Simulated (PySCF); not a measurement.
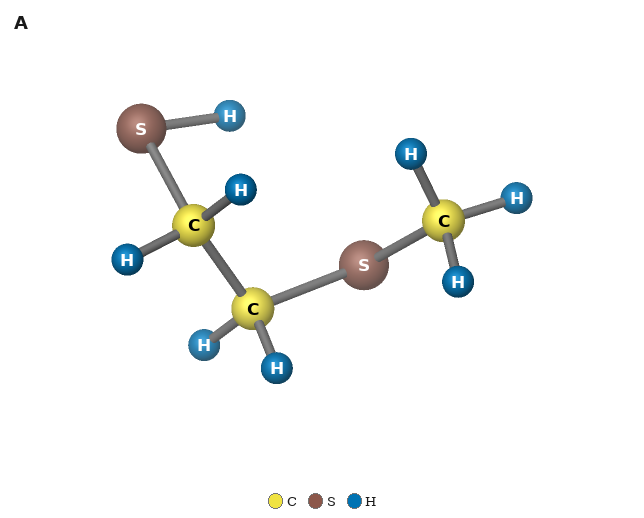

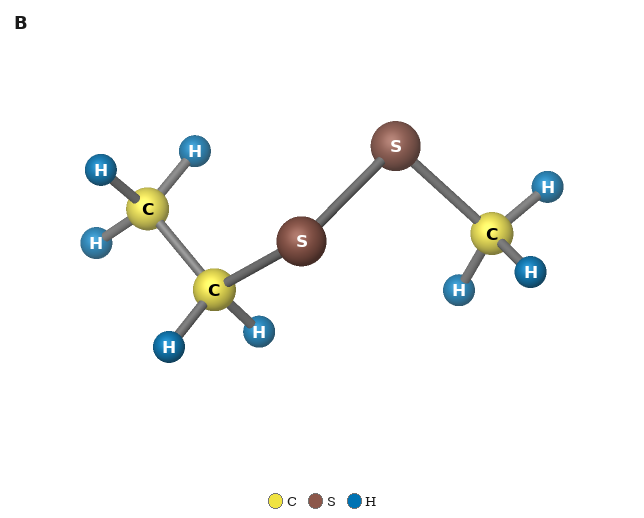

2 stationary structures of one formula. Geometries: PBE0-D3(BJ)/def2-SVP. Electronic energies: PBE0-D3(BJ)/def2-SVP (PySCF 2.14.0), without zero-point energy. No frequency run is at hand to confirm each as a minimum. Each is one conformer, not always the lowest.

Question: How are they related?

Answer: They are constitutional isomers of C3H8S2: A `CSCCS`, B `CCSSC`.

Question: Which is lowest in energy, and by how much?

Answer: B is lowest; A lies 0.203 eV above it.

Timing: of two timed runs behind this (PBE0-D3(BJ)/def2-SVP geometry optimisation; inputs of 13 atoms), the shorter took 18 s of wall time and the longer 30 s, on one thread (processor not recorded).
